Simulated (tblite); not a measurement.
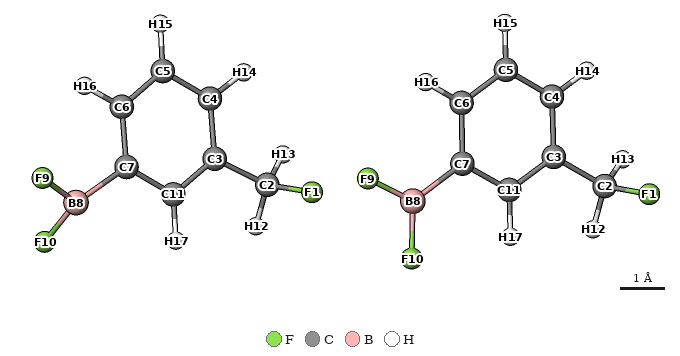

Two geometries of C₇H₆BF₃, drawn at one scale. One is the start of a relaxation, the other its converged end. The picture is a ball-and-stick view, seen at a tilt.

Level of theory: GFN2-xTB geometry optimisation, gas phase (tblite 0.8.0). 

Which of the two is the end point?

Answer. The right one is the relaxed one. Over 75 geometry steps the energy falls by 99.8 kJ/mol. F10 moves most after the best rigid fit: 1.01 Å. By element the largest moves are F 1.01 Å, H 0.23 Å, C 0.17 Å, B 0.14 Å. Among the contacts that change: B8–F10 1.464 → 1.320 Å, B8–F9 1.445 → 1.320 Å, C2–H13 1.132 → 1.095 Å, C2–H12 1.122 → 1.095 Å. Bond angles that change, for instance: C7–B8–F10 114.4° → 123.0°, H12–C2–H13 104.7° → 110.4°, F1–C2–H12 112.1° → 106.5°.

Timing: the GFN2-xTB geometry optimisation behind this (17 atoms in its input) took 2.4 s on one thread of Intel Xeon at 2.5 GHz, with a peak memory of 0.18 GiB. The host was shared with other jobs.
